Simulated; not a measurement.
# Simulated STM of Ti(0001)-(2x2)-Cl, fcc site, part 3 of 3

Aim: Tersoff-Hamann images and vacuum spectra of Ti(0001)-(2x2)-Cl, fcc site.

Plane-wave DFT, PBEsol, built-in PAW (the session's first sound run).

So far, work function, upper face (eV): step 2 (relaxation, PBEsol) 4.17; step 3 (band densities for the images, PBEsol) 4.17; step 4 (another functional: hamiltonian.xc = "r2scan") 4.12.

### 5. Another functional: hamiltonian.xc = "lda"

This step: plane-wave DFT, LDA, built-in PAW; Tersoff-Hamann images, but for the change named below.

The geometry is kept and the functional is LDA; other changes against the main runs: but for the change named below files.

File input.yaml:

```yaml
crystal:
  lattice:
    - [5.9, 0.0, 0.0]
    - [2.95, 5.1095498823, 0.0]
    - [0.0, 0.0, 26.0855749784]
  atoms:
    - { symbol: Ti, position: [0.3333333333, 0.3333333333, 0.3258505901] }
    - { symbol: Ti, position: [0.3333333333, 0.8333333333, 0.3258505901] }
    - { symbol: Ti, position: [0.8333333333, 0.3333333333, 0.3258505901] }
    - { symbol: Ti, position: [0.8333333333, 0.8333333333, 0.3258505901] }
    - { symbol: Ti, position: [0.0, 0.0, 0.4156435121] }
    - { symbol: Ti, position: [0.0, 0.5, 0.4156435121] }
    - { symbol: Ti, position: [0.5, 0.0, 0.4156435121] }
    - { symbol: Ti, position: [0.5, 0.5, 0.4156435121] }
    - { symbol: Ti, position: [0.3307719865, 0.3307719865, 0.505896251] }
    - { symbol: Ti, position: [0.3307719865, 0.8384560271, 0.505896251] }
    - { symbol: Ti, position: [0.8384560271, 0.3307719865, 0.505896251] }
    - { symbol: Ti, position: [0.8333333333, 0.8333333333, 0.5030942248] }
    - { symbol: Ti, position: [-0.0077449602, -0.0077449602, 0.5878937705] }
    - { symbol: Ti, position: [-0.0077449602, 0.5154899204, 0.5878937705] }
    - { symbol: Ti, position: [0.5154899204, -0.0077449602, 0.5878937705] }
    - { symbol: Ti, position: [0.5, 0.5, 0.5852616595] }
    - { symbol: Cl, position: [0.1666666667, 0.1666666667, 0.6534707654] }
kpoints:
  mp_grid: { grid: [12, 12, 1] }
hamiltonian:
  xc: lda
scf:
  occupations: { method: fermi_dirac, width: 0.05 }
  convergence: { dr2_threshold: 1.0e-09 }
  n_extra_bands: 33
efield:
  axis: 3
  dipole_correction: true
  ramp_position: 0.97
  ramp_width: 0.06
output:
  band_densities: [{ e_range: [-0.5, 0] }, { e_range: [0, 0.5] }]
  write_potential: true
  write_density: true
  volumetric_format: npy
```

Launch:

```console
$ dft run input.yaml --threads 4 --pin off --max-ram 12288MiB --backend cpu --events-out ev --progress --plain --runs-dir out
```

Numbers of over 12 decimals in the logs are rounded to 6 here.

What it wrote:

```text
[...]
Crystal: 17 atoms, lattice volume = 786.385 Å³
Basis set: ecut = 420 eV, 15267 PW (Γ)
Bands: 133, of which v1, the nominal top of the filled ones, is band 100 counted from 1 (99 counted from 0)
Symmetry: 6 space group operations
[...]
k-points: 19 of 144 (time reversal used)
[...]
SCF iter   1: F=—  HF=-40243.651919 eV  |F-HF|=—  |Δ(HF+E_count)|=         —  Δρ=9.22e-3  dr2=1.00e1  ethr=1.77e-3  p=0.069 e·Å  D=1.60e-2 V/Å  ΔV_dip=-0.42 eV  dr2_dipole=4.35e0  V_vac-E_F(+/−)=3.99/4.41 eV  ⟨swp⟩=9.2  Hψ=11928  notcnv=0  defer=3
[...]
SCF iter  12: F=-40243.554667 eV  HF=-40243.554667 eV  |F-HF|=1.46e-11  |Δ(HF+E_count)|=  9.46e-11  Δρ=1.25e-7  dr2=2.49e-10  ethr=1.00e-12  p=0.049 e·Å  D=1.12e-2 V/Å  ΔV_dip=-0.29 eV  dr2_dipole=2.57e-11  V_vac-E_F(+/−)=4.35/4.64 eV  ⟨swp⟩=13.8  Hψ=6788  notcnv=0
SCF 1 converged in 12 iterations: F = -40243.554667 eV  dr2 = 2.49e-10
[...]
SCF converged after 12 iterations
Free energy (F): -40243.554667 eV
[...]
Internal energy: -40243.292672 eV  (E = F + TS)
E sigma→0 (E₀):  -40243.423669 eV
Entropy (-TS):   -0.261994 eV (-15.411 meV/atom)
Fermi energy:    2.101403 eV
Dipole field:    D = 0.011170 V/Å  (p = 0.048543 e·Å, saw-weighted, corrected)
Work function:   Φ+ = 4.3503 eV   Φ− = 4.6416 eV
[...]
--- Band table (eV; the first three rows and the last of 19) ---
  k-point 0: bands = [... 96 lower, 2.1722, 2.3399, 2.4876, 2.4876, 2.5461, 2.6921, 2.6921, 2.7261, ... 29 higher]
  k-point 1: bands = [... 96 lower, 2.1784, 2.3261, 2.4466, 2.4535, 2.4996, 2.6360, 2.6831, 2.6920, ... 29 higher]
  k-point 2: bands = [... 96 lower, 2.1737, 2.2757, 2.3475, 2.3578, 2.4152, 2.4672, 2.5959, 2.6333, ... 29 higher]
  k-point 18: bands = [... 96 lower, 1.5931, 1.7558, 1.7565, 1.7625, 1.8065, 1.9994, 2.0687, 2.0710, ... 29 higher]
--- Band densities, each state counted as filled ---
  window                                       electrons  max residual (eV)  cut levels
  e_range: [-0.5, 0]                           10.958333             4.4e-6           0
  e_range: [0, 0.5]                            16.000000             1.3e-4           0
```

It took 97 s on 4 threads of Arm Neoverse V1, shared host; peak memory 3.4 GiB; 6.4 min of CPU time.

Numbers from this step:

```yaml
energy_at_zero_smearing: -40243.4237 eV
work_function_upper_face: 4.350 eV
work_function_lower_face: 4.642 eV
dipole_along_the_normal: 0.04854 e·Å
decay_constant_at_minus_0p5_v: 1.174 Å⁻¹
decay_constant_at_plus_0p5_v: 1.133 Å⁻¹
step_between_the_vacuum_levels: -0.2914 eV
```

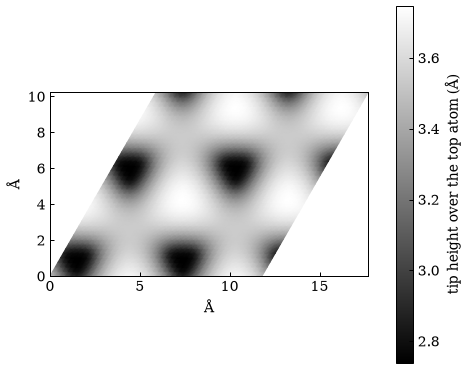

Tip height over the top atom over a1 and a2. Constant current at the density 3.782e-06 e/Å^3, sample bias -0.5 V. The cell is repeated, with its origin at the lower left corner.

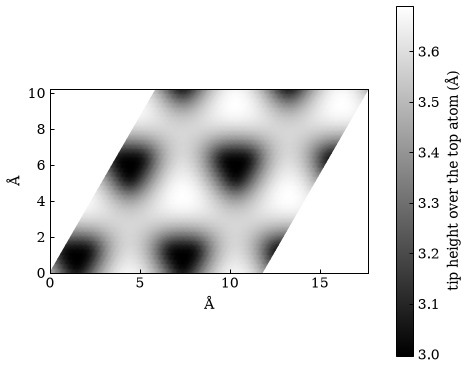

Tip height over the top atom over a1 and a2. Constant current at the density 4.096e-06 e/Å^3, sample bias +0.5 V. The cell is repeated, with its origin at the lower left corner.

The work function comes to 4.35 eV, +0.18 eV from the first level.

### 6. The same run with other settings

This step: plane-wave DFT, PBEsol, built-in PAW; Tersoff-Hamann images.

A run with a changed input: it repeats the earlier run that gave the images with kpoints.mp_grid.grid from [12, 12, 1] to [3, 3, 1]; its output block differs too.

input.yaml, as its differences from that of step 5:

```diff
@@ -24,5 +24,5 @@
 kpoints:
-  mp_grid: { grid: [12, 12, 1] }
+  mp_grid: { grid: [3, 3, 1] }
 hamiltonian:
-  xc: lda
+  xc: pbesol
 scf:
```

What it wrote:

```text
[...]
Crystal: 17 atoms, lattice volume = 786.385 Å³
Basis set: ecut = 420 eV, 15267 PW (Γ)
Bands: 133, of which v1, the nominal top of the filled ones, is band 100 counted from 1 (99 counted from 0)
Symmetry: 6 space group operations
[...]
k-points: 3 of 9 (time reversal used)
[...]
SCF iter   1: F=—  HF=-40638.514418 eV  |F-HF|=—  |Δ(HF+E_count)|=         —  Δρ=1.05e-2  dr2=1.43e1  ethr=1.77e-3  p=0.069 e·Å  D=1.60e-2 V/Å  ΔV_dip=-0.42 eV  dr2_dipole=6.11e0  V_vac-E_F(+/−)=3.75/4.17 eV  ⟨swp⟩=11.0  Hψ=1954  notcnv=0  defer=2
[...]
SCF iter  13: F=-40638.359427 eV  HF=-40638.359427 eV  |F-HF|=2.91e-11  |Δ(HF+E_count)|=  6.69e-10  Δρ=1.42e-7  dr2=2.99e-10  ethr=1.00e-12  p=0.059 e·Å  D=1.36e-2 V/Å  ΔV_dip=-0.35 eV  dr2_dipole=5.04e-11  V_vac-E_F(+/−)=4.19/4.54 eV  ⟨swp⟩=14.7  Hψ=1301  notcnv=0
SCF 1 converged in 13 iterations: F = -40638.359427 eV  dr2 = 2.99e-10
[...]
SCF converged after 13 iterations
Free energy (F): -40638.359427 eV
[...]
Internal energy: -40638.058505 eV  (E = F + TS)
E sigma→0 (E₀):  -40638.208966 eV
Entropy (-TS):   -0.300922 eV (-17.701 meV/atom)
Fermi energy:    2.258200 eV
Dipole field:    D = 0.013553 V/Å  (p = 0.058899 e·Å, saw-weighted, corrected)
Work function:   Φ+ = 4.1860 eV   Φ− = 4.5395 eV
[...]
--- Band table (eV) ---
  k-point 0: bands = [... 96 lower, 2.3422, 2.4905, 2.6340, 2.6340, 2.6803, 2.8856, 2.8856, 2.9131, ... 29 higher]
  k-point 1: bands = [... 96 lower, 2.1502, 2.1921, 2.2405, 2.2734, 2.2910, 2.4127, 2.4935, 2.5392, ... 29 higher]
  k-point 2: bands = [... 96 lower, 1.7539, 1.8902, 1.9011, 1.9024, 1.9702, 2.1708, 2.2070, 2.2270, ... 29 higher]
--- Band densities, each state counted as filled ---
  window                                       electrons  max residual (eV)  cut levels
  e_range: [-0.5, 0]                           10.000000             1.6e-6           0
  e_range: [0, 0.5]                            16.666667             6.4e-6           0
```

It took 16 s on 4 threads; peak memory 1.6 GiB; 62 s of CPU time.

```tsv
quantity	this run	earlier run	difference
work function, upper face (eV)	4.186	4.170	0.016
work function, lower face (eV)	4.539	4.536	0.0034
dipole along the normal (e·Å)	0.05890	0.06107	-0.0022
decay constant at -0.5 V (Å⁻¹)	1.173	1.153	0.020
corrugation at -0.5 V, setpoint from 3.5 Å (Å)	0.9073	1.030	-0.12
decay constant at +0.5 V (Å⁻¹)	1.092	1.106	-0.015
corrugation at +0.5 V, setpoint from 3.5 Å (Å)	0.7788	0.7167	0.062
```

What moves beyond 0.01 in its unit (for the dipole 0.5 % and 5e-5 e·Å, for corrugations under 0.1 Å a tenth of their size): corrugation at -0.5 V, setpoint from 3.5 Å (-0.123 Å), dipole along the normal (-0.00217 e·Å), corrugation at +0.5 V, setpoint from 3.5 Å (+0.0621 Å), decay constant at -0.5 V (+0.0205 Å⁻¹) and work function, upper face (+0.0164 eV), among others.

The change shows in the results, which are not taken further.

### 7. The same run with other settings

Another changed input: it repeats the earlier run that gave the images with scf.occupations.method from fermi_dirac to gaussian and scf.occupations.width from 0.05 to 0.3; its output block differs too.

input.yaml, as its differences from that of step 6:

```diff
@@ -24,3 +24,3 @@
 kpoints:
-  mp_grid: { grid: [3, 3, 1] }
+  mp_grid: { grid: [12, 12, 1] }
 hamiltonian:
@@ -28,3 +28,3 @@
 scf:
-  occupations: { method: fermi_dirac, width: 0.05 }
+  occupations: { method: gaussian, width: 0.3 }
   convergence: { dr2_threshold: 1.0e-09 }
```

What it wrote:

```text
[...]
Crystal: 17 atoms, lattice volume = 786.385 Å³
Basis set: ecut = 420 eV, 15267 PW (Γ)
Bands: 133, of which v1, the nominal top of the filled ones, is band 100 counted from 1 (99 counted from 0)
Symmetry: 6 space group operations
[...]
k-points: 19 of 144 (time reversal used)
[...]
SCF iter   1: F=—  HF=-40639.073921 eV  |F-HF|=—  |Δ(HF+E_count)|=         —  Δρ=8.39e-3  dr2=7.34e0  ethr=1.77e-3  p=0.069 e·Å  D=1.60e-2 V/Å  ΔV_dip=-0.42 eV  dr2_dipole=3.09e0  V_vac-E_F(+/−)=3.77/4.19 eV  ⟨swp⟩=8.0  Hψ=11689  notcnv=0
[...]
SCF iter  11: F=-40638.980049 eV  HF=-40638.980049 eV  |F-HF|=5.09e-11  |Δ(HF+E_count)|=   3.35e-9  Δρ=2.38e-7  dr2=7.77e-10  ethr=1.00e-12  p=0.052 e·Å  D=1.19e-2 V/Å  ΔV_dip=-0.31 eV  dr2_dipole=1.69e-10  V_vac-E_F(+/−)=4.16/4.48 eV  ⟨swp⟩=15.2  Hψ=7480  notcnv=0
SCF 1 converged in 11 iterations: F = -40638.980049 eV  dr2 = 7.77e-10
[...]
SCF converged after 11 iterations
Free energy (F): -40638.980049 eV
[...]
Internal energy: -40637.687262 eV  (E = F + TS)
E sigma→0 (E₀):  -40638.333655 eV
Entropy (-TS):   -1.292787 eV (-76.046 meV/atom)
Fermi energy:    2.279886 eV
Dipole field:    D = 0.011921 V/Å  (p = 0.051806 e·Å, saw-weighted, corrected)
Work function:   Φ+ = 4.1644 eV   Φ− = 4.4754 eV
[...]
--- Band table (eV; the first three rows and the last of 19) ---
  k-point 0: bands = [... 96 lower, 2.3678, 2.5306, 2.6665, 2.6665, 2.7220, 2.9098, 2.9098, 2.9423, ... 29 higher]
  k-point 1: bands = [... 96 lower, 2.3725, 2.5165, 2.6297, 2.6348, 2.6848, 2.8212, 2.8990, 2.8996, ... 29 higher]
  k-point 2: bands = [... 96 lower, 2.3672, 2.4675, 2.5376, 2.5455, 2.6072, 2.6537, 2.8003, 2.8427, ... 29 higher]
  k-point 18: bands = [... 96 lower, 1.7764, 1.9467, 1.9475, 1.9568, 1.9949, 2.1844, 2.2489, 2.2537, ... 29 higher]
--- Band densities, each state counted as filled ---
  window                                       electrons  max residual (eV)  cut levels
  e_range: [-0.5, 0]                           11.250000             4.2e-6           0
  e_range: [0, 0.5]                            15.666667             2.6e-5           0
```

It took 96 s on 4 threads; peak memory 3.4 GiB; 6.3 min of CPU time.

```tsv
quantity	this run	earlier run	difference
work function, upper face (eV)	4.164	4.170	-0.0051
work function, lower face (eV)	4.475	4.536	-0.061
dipole along the normal (e·Å)	0.05181	0.06107	-0.0093
decay constant at -0.5 V (Å⁻¹)	1.152	1.153	-7.0e-4
corrugation at -0.5 V, setpoint from 3.5 Å (Å)	1.031	1.030	7.0e-4
decay constant at +0.5 V (Å⁻¹)	1.105	1.106	-0.0013
corrugation at +0.5 V, setpoint from 3.5 Å (Å)	0.7173	0.7167	5.6e-4
```

What moves beyond 0.01 in its unit (for the dipole 0.5 % and 5e-5 e·Å, for corrugations under 0.1 Å a tenth of their size): dipole along the normal (-0.00926 e·Å) and work function, lower face (-0.0607 eV).

The change shows in the results, which are not taken further.

### 8. What came out

```
work function                                                         : 4.17 eV
filled states, sample bias -0.1 V, setpoint the mean density at 3.5 Å : corrugation 1.0 Å, highest 1.6 Å off the nearest upper atom (Ti)
filled states, sample bias -0.5 V, setpoint the mean density at 3.5 Å : corrugation 1.0 Å, highest 1.6 Å off the nearest upper atom (Ti)
filled states, sample bias -1 V, setpoint the mean density at 3.5 Å   : corrugation 0.54 Å, highest 1.6 Å off the nearest upper atom (Ti)
empty states, sample bias +0.1 V, setpoint the mean density at 3.5 Å  : corrugation 0.96 Å, highest 1.6 Å off the nearest upper atom (Ti)
empty states, sample bias +0.5 V, setpoint the mean density at 3.5 Å  : corrugation 0.72 Å, highest 1.7 Å off the nearest upper atom (Ti)
empty states, sample bias +1 V, setpoint the mean density at 3.5 Å    : corrugation 0.55 Å, highest 1.6 Å off the nearest upper atom (Ti)
```

**Reading.** The bright spots lie over a site between the upper atoms in the filled states and over a site between the upper atoms in the empty states, with corrugations from 0.54 to 1.0 Å. Between 3 and 5 Å the density falls as exp(−2κz) with κ from 1.08 to 1.18 Å⁻¹, so the current drops by a factor of 8.7 to 11 per ångström. Windows of 0.1 eV or less hold few states of the mesh, so their images are sensitive to sampling. The Tersoff-Hamann model takes an s-wave tip and leaves out forces between tip and sample. The in-plane cell was held at the value typed in, not relaxed.

[Logs are printed without paths, hosts, clocks, repeated set-up lines and the standing remarks that a program may print on its own settings, such as how far it seeks lower states.]

[Hosts, paths, dates, database ids (printed as entryN), source tags and the programs' standing remarks are cut or masked in the printed files.]
